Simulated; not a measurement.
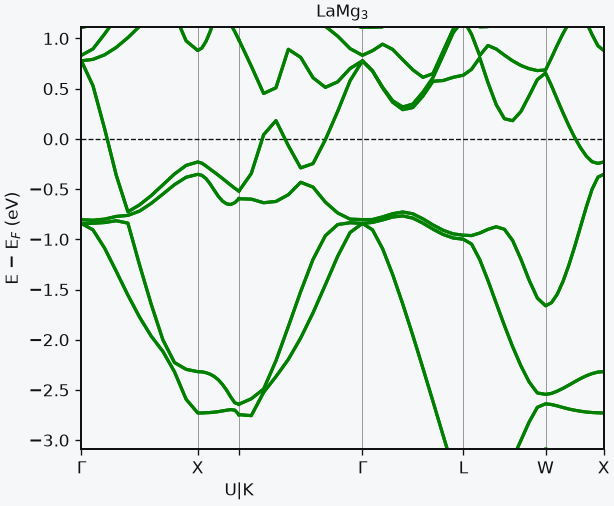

Band structure. Energies are counted from the Fermi level.

What lattice type does the k path imply?

Answer. A face-centred cubic lattice: the path Γ–X–U|K–Γ–L–W–X runs through the special points of its Brillouin zone.

The input:

```
crystal:
  lattice:
    - [0.0, 3.7464986578, 3.7464986578]
    - [3.7464986578, 0.0, 3.7464986578]
    - [3.7464986578, 3.7464986578, 0.0]
  atoms:
    - { symbol: La, position: [0.0, 0.0, 0.0] }
    - { symbol: Mg, position: [0.5, 0.5, 0.5] }
    - { symbol: Mg, position: [0.25, 0.25, 0.25] }
    - { symbol: Mg, position: [0.75, 0.75, 0.75] }
basis:
  ecutwfc: 420
  ecutrho_ratio: 4
kpoints:
  mp_grid: { grid: [6, 6, 6] }
  band_path:
    path:
      - [[0.0, 0.0, 0.0], [0.5, 0.0, 0.5], [0.625, 0.25, 0.625]]
      - [[0.375, 0.375, 0.75], [0.0, 0.0, 0.0], [0.5, 0.5, 0.5], [0.5, 0.25, 0.75], [0.5, 0.0, 0.5]]
    npoints: 10
hamiltonian:
  xc: pbe
scf:
  occupations: { method: gaussian, width: 0.05 }
output:
  forces: true
  stress: true
  eigenvalues: true
  populations: true
  hubbard: { sites: [{ species: La, l: f }] }
  eigenstates:
    nscf_kmesh: { grid: [10, 10, 10] }
    de_dk: true
    e_range: [-2.5, 2.5]
  write_density: true
  write_potential: true
  elf: true
  volumetric_format: npy
magnetization:
  noncollinear: true
  spin_orbit: true
```

Launched with:
```bash
dft run input.yaml --threads 8 --pin off --max-ram 15360MiB --backend cpu --events-out ev --progress --plain --runs-dir out
```

Does this material conduct, going by its bands?

Answer. A metal: 2 spinor bands cross the Fermi level along this path (the two partners of a degenerate pair count as two).

Which levels at W lie nearest to the Fermi level?

Answer. At W the nearest levels lie 1.66 eV below and 0.66 eV above the Fermi level.

On which lines of the path do bands cross the Fermi level?

Answer. Bands cross the Fermi level on Γ–X, K–Γ and W–X, and not on X–U, Γ–L and L–W.

Time and hardware: the PBE single point with spin-orbit coupling behind this (4 atoms in its input) took 16 s on 8 threads of Arm Neoverse V2, with a peak memory of 1.1 GiB. The host was shared, so the time is rough. The program was a development build.
